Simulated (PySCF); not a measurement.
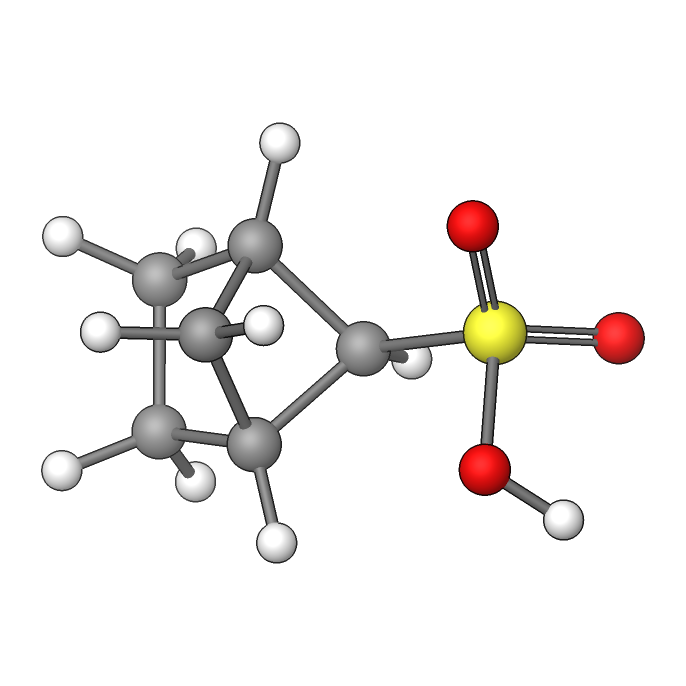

Ball-and-stick drawing of a structure. Colours: oxygen red, sulfur yellow, carbon grey, hydrogen white.

Computed geometry: GFN2-xTB optimisation. No frequency run is at hand to confirm it as a minimum.

What does the picture show?

Formula C6H10O3S. SMILES: `O=S(=O)(O)[C@H]1[C@@H]2CC[C@H]1C2`. Independent rings (smallest set): 1 of 4 members, 1 of 5 members. This geometry has C1 symmetry. Coordination, clear cases only: 1 S tetrahedral; 1 O bent; 2 C tetrahedral.

The PBE0/pcSseg-1 NMR shielding run behind this (20 atoms in its input) took 52 s of wall time on one thread (processor not recorded).
